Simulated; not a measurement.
# ClH7Si3: molecular dynamics, part 2 of 2

Purpose: to follow the molecule's vibrations and see whether its bonds hold. The start is relaxed first. Runs: 250 steps of 0.5 fs under a Langevin thermostat at 50 K; 250 steps of 0.5 fs under a Langevin thermostat at 100 K. SMILES of the start: [SiH3][SiH]([SiH3])Cl.

RKS r2SCAN-D4/STO-3G. The steps go on from the part before.

**8. The output, continued: dynamics from the start**

The log, continued, shortened:

```text
md step   123: t =    61.50 fs  T =    77.2 K  F+E_penalty+E_count = -35859.31503636 eV  E_kin = 0.109743 eV  (17 SCF iters)
[...]
md step   155: t =    77.50 fs  T =    72.7 K  F+E_penalty+E_count = -35859.31851521 eV  E_kin = 0.103314 eV  (18 SCF iters)
[...]
md step   187: t =    93.50 fs  T =    61.2 K  F+E_penalty+E_count = -35859.32279547 eV  E_kin = 0.086949 eV  (16 SCF iters)
[...]
md step   219: t =   109.50 fs  T =    80.0 K  F+E_penalty+E_count = -35859.33131794 eV  E_kin = 0.113728 eV  (17 SCF iters)
[...]
md step   249: t =   124.50 fs  T =    60.6 K  F+E_penalty+E_count = -35859.30411474 eV  E_kin = 0.086143 eV  (15 SCF iters)
[...]
md step   250: t =   125.00 fs  T =    65.0 K  F+E_penalty+E_count = -35859.30591420 eV  E_kin = 0.092458 eV  (20 SCF iters)
Total energy: -35859.30592184 eV, -1317.8051863171 hartree
[...]
Atom 1 at    -0.148410    -0.312246     1.235614 Å, force    -0.008531     0.100754    -0.008269 eV/Å
Atom 2 at     2.094364     0.095005    -0.838482 Å, force    -0.270599    -0.249189    -0.033950 eV/Å
Atom 3 at     2.704485    -1.170221    -0.441541 Å, force    -0.068154     0.304836    -0.321155 eV/Å
Atom 4 at     2.107513     0.319651    -2.278416 Å, force     0.231063    -0.159581     0.309853 eV/Å
Atom 5 at     2.796251     1.157394    -0.172172 Å, force     0.161238     0.219049     0.026512 eV/Å
Atom 6 at    -1.304790     1.906763    -0.551185 Å, force    -0.481037     0.198362    -1.119536 eV/Å
Atom 7 at    -2.738287     1.655282    -0.501730 Å, force     0.289264    -0.047199     0.194130 eV/Å
Atom 8 at    -0.957321     2.904521     0.426070 Å, force     0.040522     0.190443     0.071462 eV/Å
Atom 9 at    -1.046591     2.411861    -1.912912 Å, force     0.034688    -0.131884     0.736541 eV/Å
Atom 10 at    -0.892879    -1.655767    -1.167971 Å, force     0.079885     0.567249     0.239121 eV/Å
Dipole moment:     0.296414     0.579709     0.243858 e Å
```

Run time: 14 min. Hardware: 1 thread of Arm Neoverse V2, shared host; peak memory 0.12 GiB.

**9. Frames and traces**

The trajectory, every 13 steps (energies from step 0):

```csv
time (fs),T (K),potential energy change (meV/atom)
0.0,91,0.0
6.5,65,4.6
13.0,58,6.7
19.5,70,5.7
26.0,69,6.2
32.5,93,4.7
39.0,66,7.0
45.5,60,7.8
52.0,90,5.9
58.5,79,6.3
65.0,75,6.0
71.5,73,7.0
78.0,72,6.5
84.5,73,6.4
91.0,72,5.8
97.5,55,7.3
104.0,75,5.5
110.5,86,5.4
117.0,83,6.2
123.5,66,8.2
125.0,65,7.9
```

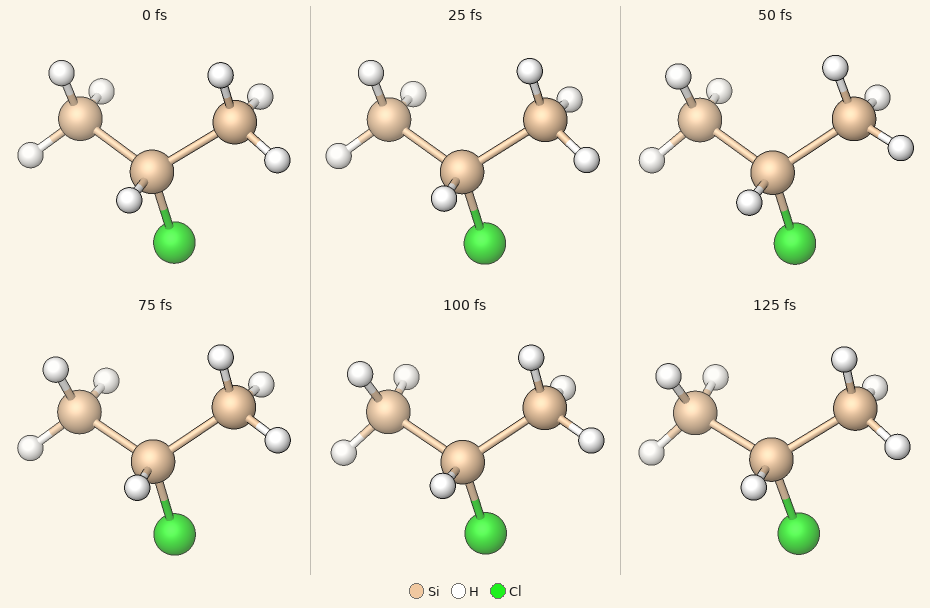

The system at six times, viewed from a chosen angle. Sticks join atoms within a bonding distance in each frame.

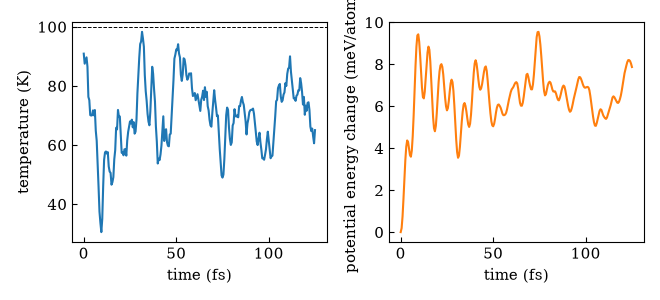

Time series of the run, each on its own scale. The dashed line is the set temperature.

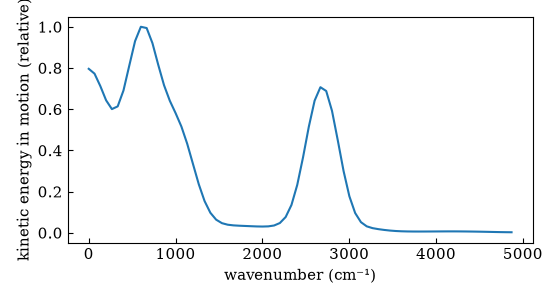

Power spectrum of the mass-weighted velocities; a run of 125 fs resolves no finer than about 530 cm⁻¹.

Maxima of the velocity power spectrum (cm⁻¹, relative height; resolution about 530 cm⁻¹): 600 (100), 2670 (71).

**10. Positions and forces**

Positions (Å) and forces (eV/Å):

```xyz
11
time_fs=15.5 T=47 dE=0.0956
Si   -0.014   -0.018   -0.163   -0.103   -0.317   -0.464
H    -0.170   -0.344    1.247    0.015   -0.088   -0.116
Si    2.199    0.004   -0.709   -0.272   -0.727    0.785
H     2.747   -1.264   -0.278    0.053    0.014   -0.070
H     2.479    0.165   -2.086   -0.073    0.079   -0.855
H     2.930    1.023   -0.021    0.012    0.395    0.309
Si   -1.143    1.880   -0.647    1.182    0.380   -0.383
H    -2.520    1.779   -0.370   -0.977   -0.092    0.258
H    -0.568    2.969    0.142   -0.185   -0.282   -0.232
H    -0.975    2.187   -2.061   -0.032    0.011    0.295
Cl   -0.947   -1.659   -1.244    0.379    0.627    0.472
11
time_fs=31.0 T=95 dE=0.0390
Si   -0.026   -0.044   -0.164    0.313    0.061    0.282
H    -0.101   -0.414    1.251   -0.229    0.068   -0.280
Si    2.179    0.014   -0.729   -0.663    0.455   -0.438
H     2.854   -1.198   -0.369    0.180   -0.208    0.101
H     2.237    0.205   -2.169    0.214   -0.030    0.237
H     2.789    1.157   -0.074    0.037   -0.156   -0.055
Si   -1.161    1.877   -0.627    0.157   -0.354   -0.216
H    -2.568    1.775   -0.348   -0.166   -0.066    0.120
H    -0.612    2.971    0.126    0.109    0.145    0.185
H    -1.010    2.188   -2.029    0.028    0.011   -0.044
Cl   -0.943   -1.646   -1.230    0.019    0.075    0.107
11
time_fs=47.0 T=64 dE=0.0796
Si   -0.046   -0.052   -0.162    0.016    0.285   -0.077
H    -0.291   -0.416    1.213    0.185    0.019    0.304
Si    2.135    0.045   -0.745    0.688    0.643    0.045
H     2.996   -1.069   -0.371   -0.376    0.096   -0.022
H     2.232    0.251   -2.182   -0.054   -0.131    0.216
H     2.701    1.255   -0.128   -0.245   -0.495   -0.184
Si   -1.165    1.870   -0.618   -0.831   -0.705    0.707
H    -2.588    1.669   -0.313    0.548    0.143   -0.127
H    -0.665    2.928    0.212    0.138    0.222    0.155
H    -1.042    2.245   -1.980    0.118    0.206   -0.714
Cl   -0.956   -1.647   -1.198   -0.187   -0.283   -0.301
11
time_fs=62.5 T=73 dE=0.0786
Si   -0.060   -0.012   -0.147    0.348   -0.506   -0.589
H    -0.155   -0.321    1.262   -0.056   -0.116    0.126
Si    2.121    0.102   -0.771   -0.474   -1.222    0.721
H     2.789   -1.119   -0.298   -0.091    0.561   -0.276
H     2.273    0.240   -2.185    0.094    0.107   -0.373
H     2.639    1.233   -0.077    0.432    0.464    0.131
Si   -1.195    1.855   -0.605   -0.971    0.399   -0.245
H    -2.631    1.637   -0.371    0.615    0.195   -0.063
H    -0.719    2.908    0.278   -0.087   -0.081   -0.146
H    -1.022    2.277   -1.995    0.028   -0.116    0.432
Cl   -0.987   -1.656   -1.178    0.164    0.315    0.280
11
time_fs=78.0 T=72 dE=0.0717
Si   -0.047   -0.005   -0.142   -0.375   -0.184   -0.114
H    -0.089   -0.404    1.248   -0.049    0.059    0.158
Si    2.102    0.118   -0.787    0.360    0.062   -0.211
H     2.826   -1.043   -0.368    0.123   -0.380    0.114
H     2.323    0.285   -2.202   -0.244   -0.033   -0.118
H     2.734    1.239   -0.154    0.020    0.310    0.230
Si   -1.237    1.861   -0.602    0.693    0.163   -0.725
H    -2.658    1.733   -0.467   -0.293   -0.148   -0.009
H    -0.795    2.936    0.254    0.046    0.061    0.038
H    -0.873    2.194   -1.989   -0.360    0.014    0.612
Cl   -0.986   -1.636   -1.151    0.080    0.077    0.028
11
time_fs=94.0 T=60 dE=0.0717
Si   -0.066   -0.008   -0.145    0.258    0.805    0.590
H    -0.180   -0.351    1.274    0.021    0.120   -0.259
Si    2.098    0.109   -0.805   -0.598    0.923    0.034
H     2.817   -1.074   -0.467    0.361   -0.426    0.048
H     2.060    0.330   -2.237    0.279   -0.075    0.101
H     2.697    1.274   -0.153   -0.048   -0.381   -0.232
Si   -1.259    1.881   -0.614    0.128   -0.485    0.700
H    -2.671    1.627   -0.505   -0.169    0.015    0.139
H    -0.867    2.927    0.306   -0.071   -0.015   -0.007
H    -1.017    2.336   -1.935    0.234    0.215   -0.690
Cl   -0.958   -1.616   -1.132   -0.395   -0.696   -0.425
11
time_fs=109.5 T=80 dE=0.0612
Si   -0.069    0.040   -0.146    0.221   -0.143   -0.015
H    -0.188   -0.270    1.276    0.041   -0.004   -0.178
Si    2.091    0.103   -0.823    0.714   -0.287    0.396
H     2.855   -1.121   -0.534   -0.463    0.492    0.052
H     2.163    0.285   -2.244   -0.099    0.123   -0.289
H     2.783    1.227   -0.201   -0.184   -0.233   -0.086
Si   -1.273    1.900   -0.597   -0.873   -0.353    0.648
H    -2.692    1.558   -0.409    0.555    0.238   -0.247
H    -0.963    2.934    0.364    0.122   -0.008    0.034
H    -1.041    2.430   -1.905    0.030    0.048   -0.410
Cl   -0.929   -1.637   -1.147   -0.064    0.129    0.096
11
time_fs=125.0 T=65 dE=0.0866
Si   -0.064    0.075   -0.164   -0.008   -0.993   -0.095
H    -0.148   -0.312    1.236   -0.009    0.101   -0.008
Si    2.094    0.095   -0.839   -0.271   -0.249   -0.034
H     2.704   -1.170   -0.442   -0.068    0.305   -0.321
H     2.107    0.320   -2.278    0.231   -0.160    0.310
H     2.796    1.157   -0.172    0.161    0.219    0.026
Si   -1.305    1.907   -0.551   -0.481    0.198   -1.119
H    -2.738    1.655   -0.502    0.289   -0.047    0.194
H    -0.957    2.905    0.426    0.041    0.190    0.071
H    -1.047    2.412   -1.913    0.035   -0.132    0.737
Cl   -0.893   -1.656   -1.168    0.080    0.567    0.239
```

On run 2: Against a set 100 K the second half averages 70 K with a spread of 8 K; 7 meV/atom has gone into potential energy, and a thermostat that acts over some 100 fs has not made it up in 125 fs. The bonds all hold.

**11. Outcome**

The summary covers parts 1 to 2.

```
                               quantity                                   value
                relaxation of the start                11 moves, 0.145 eV lower
                          run 1: length                     250 steps of 0.5 fs
run 1: temperature, first and last step                             45 and 55 K
        run 1: temperature, second half              mean 47 K, from 29 to 71 K
   run 1: potential energy, second half  +5 meV/atom from this run's first step
          run 1: bonds formed or broken                                       0
                          run 2: length                     250 steps of 0.5 fs
run 2: temperature, first and last step                             91 and 65 K
        run 2: temperature, second half              mean 70 K, from 49 to 90 K
   run 2: potential energy, second half  +7 meV/atom from this run's first step
          run 2: bonds formed or broken                                       0
```

Mean temperatures of the second halves: 47 K, 70 K. No bond formed or broke in any run. Averages from a run of 125 fs with 11 atoms are rough. The nuclei move classically, without zero-point motion, which matters most for hydrogen. The basis is very small, so the numbers are rough.
